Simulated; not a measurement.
# Calculations on CH$_{6}$BF$_{2}$N

## 1. Relaxation

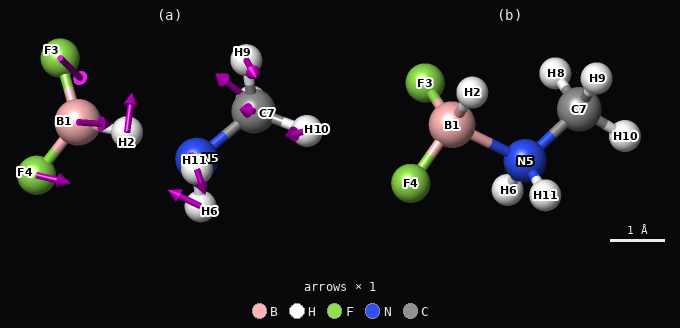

The structure of CH6BF2N before (left) and after (right) a relaxation, at one scale. The purple arrows give the displacements, at their true length.

A ball-and-stick model, seen at a tilt.

The run was meant to prepare an end point of a later path (reaction) calculation, from a guessed geometry; whether the relaxed structure still is that end point isn't judged here.

All numbers below come from an electronic-structure code, RHF/def2-SVP. Set-up: no spin polarisation; force threshold 0.03 eV/Å; at most 50 steps.

Describe what moved and what it gained.

Answer. Over 17 accepted moves (18 points after the start) the energy falls by 79.4 kJ/mol. The largest force component goes from 1.3 to 0.013 eV/Å. The line search rejected the trial step at point 16 of the run, counted from 0. The largest move after the best rigid fit is that of F3, 1.24 Å. By element the largest moves are F 1.24 Å, H 1.06 Å, B 0.77 Å, N 0.40 Å, C 0.39 Å. Near-neighbour distances that change, for instance: B1–N5 2.743 → 1.675 Å, B1–F3 1.306 → 1.371 Å, B1–H2 1.190 → 1.215 Å, N5–H11 1.028 → 1.008 Å. New bonds form, among them: B1–N5 (2.74 → 1.67 Å). Bond angles that change, for instance: H2–B1–F3 121.5° → 115.1°, F3–B1–F4 118.1° → 112.9°, H2–B1–F4 120.2° → 115.1°. The run took 25 s on 2 threads of Arm Neoverse V2 (shared host), peak memory 0.18 GiB.

Limits of the set-up: Hartree-Fock leaves out electron correlation.

## 2. Relaxation

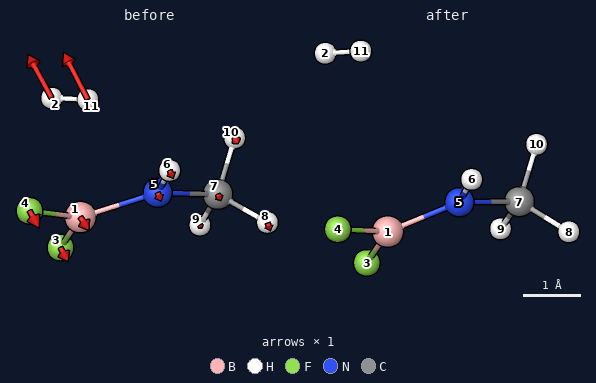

The structure of CH₆BF₂N before (left) and after (right) a relaxation, at one scale. The red arrows give the displacements, at their true length.

Style: ball-and-stick. Shown from a free direction.

The run was meant to prepare an end point of a later path (reaction) calculation, from a guessed geometry; whether the relaxed structure still is that end point isn't judged here.

Computed with RHF/def2-SVP. Settings: no spin polarisation; force threshold 0.03 eV/Å; at most 50 steps.

**What changed between the two?**

Over 10 geometry steps the energy falls by 36.0 kJ/mol. Largest force component: 2.4 eV/Å at the start, 0.019 eV/Å at the end. The largest move after the best rigid fit is that of H11, 1.01 Å. By element the largest moves are H 1.01 Å, F 0.40 Å, B 0.33 Å, N 0.19 Å, C 0.15 Å. Some distances before and after: B1–N5 1.461 → 1.389 Å, H2–H11 0.710 → 0.747 Å, B1–F3 1.313 → 1.319 Å.

Limits of the set-up: the start holds two separate molecules, 2.2 Å apart at their closest, whose relative position is a soft coordinate and is computed without a dispersion correction; Hartree-Fock leaves out electron correlation.

## 3. Path

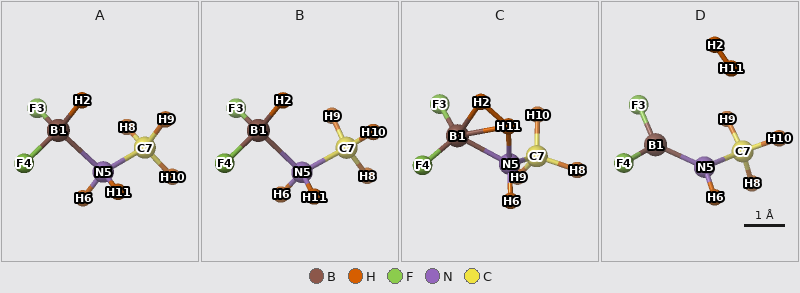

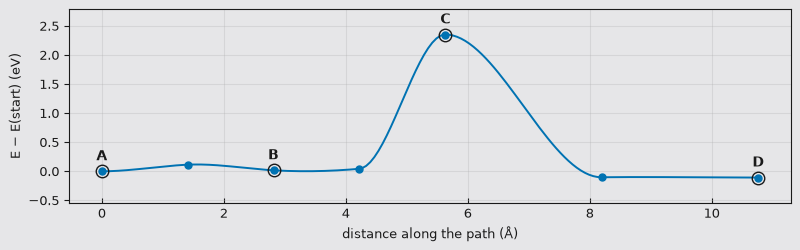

NEB run on CH₆BF₂N. Images are numbered from 0 (start) to 6 (end). Frames A to D are images 0, 2, 4, 6. Style: ball-and-stick. Shown from a free direction.

These are results of RHF/def2-SVP, not measurements. Run with 5 movable images; climbing image; force threshold 0.05 eV/Å; iteration limit 60; starting path through a guess of the saddle point.

Question: What happens along the path, and what is the barrier?

Answer: The path has more than one stage, and so few images may leave a stage unresolved. Breaking: B1–H2 (1.22 → 1.45 at the top → 3.69 Å), N5–H11 (1.01 → 1.34 at the top → 3.46 Å). Forming: H2–H11 (2.57 → 1.01 at the top → 0.75 Å). Forward barrier 2.35 eV, backward barrier 2.46 eV, with image 4 at the top; the reaction energy is −0.11 eV. The band converged in 29 iterations. The largest component of the band force went from 9.9 to 0.032 eV/Å. The climbing image converged on the top of the path. Its vibrational analysis gives one imaginary mode (1907i cm⁻¹), as a transition state must have.

Limits of the set-up: Hartree-Fock leaves out electron correlation.
